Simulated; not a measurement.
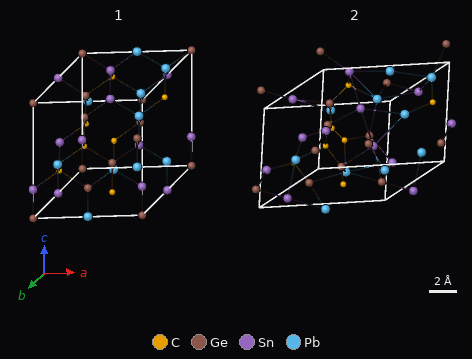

Two geometries of crystalline SnGePbC (a generated structure, set up in P1) (coarse preliminary run), drawn at one scale. One is the start of a relaxation, the other its converged end. The picture is a ball-and-stick view of the cell of the calculation, seen from a free direction.

Level of theory: DFT PBEsol, scalar-relativistic, plane waves, PAW. Settings: plane-wave cutoff 420 eV; k-point mesh 2 × 2 × 2; occupations gaussian; smearing width 0.1 eV; mesh shifted by (0.5, 0.5, 0.5); no spin polarisation; cell and atoms relaxed; force threshold 0.04 eV/Å; at most 50 steps.

Question: Which of the two is the end point?

Answer: Structure 2 is the relaxed one. Case: elements placed on the diamond lattice with unlike neighbours. A Ge atom moves most relative to the cell: 1.83 Å along [−1 3 −1]. By element the largest moves are Ge 1.83 Å, Pb 1.46 Å, C 1.23 Å, Sn 1.14 Å. The drawn cell changes as follows: a 8.169 → 9.426 Å (+15.4 %), b 8.169 → 7.862 Å (−3.8 %), c 10.005 → 9.108 Å (−9.0 %), α 90.0° → 84.0°, β 90.0° → 86.2°, γ 120.0° → 127.9°; the volume changes by −9.7 %. Some distances before and after: Ge–Sn 5.752 → 2.867 Å, C–Ge 4.041 → 1.961 Å, Ge–Sn 4.803 → 2.779 Å, Ge–Sn 2.528 → 4.473 Å. New bonds form, among them: C–C (2.48 → 1.38 Å), C–Ge (4.04 → 1.96 Å), Ge–Sn (4.80 → 2.78 Å), Ge–Sn (5.75 → 2.87 Å). Bonds break, among them: Ge–Pb (2.53 → 4.47 Å), Ge–Sn (2.53 → 4.47 Å), Pb–Sn (2.47 → 3.63 Å). Among the angles between lasting bonds that change: Sn–Ge–Pb 109.9° → 170.2°, Ge–Sn–Pb 108.9° → 164.6°, Ge–Sn–Pb 110.0° → 59.1°. The space group stays P1 (No. 1). After 31 accepted moves (35 points after the start) the energy has fallen by 935 meV per atom. The largest force component goes from 6.3 to 0.035 eV/Å. Pressure: 6.31 GPa at the start and −0.01 GPa at the end. The line search rejected the trial steps at points 8, 29 of the run. At 2 points the geometry stayed and the basis and grid were re-selected for the new cell (energy shift of 2.9 meV per atom at most each time).

Limits of the set-up: the k-point mesh is coarse for a cell with partly filled bands.

The PBEsol cell relaxation behind this (24 atoms in its input) needed 14 min of wall time on 4 threads of Arm Neoverse V1, with a peak memory of 2.2 GiB. The command was `dft run input.yaml --threads 4 --pin off --max-ram 9216MiB --backend cpu --events-out ev --progress --plain --runs-dir out`. The host was shared, so the time is rough. The program was a development build.
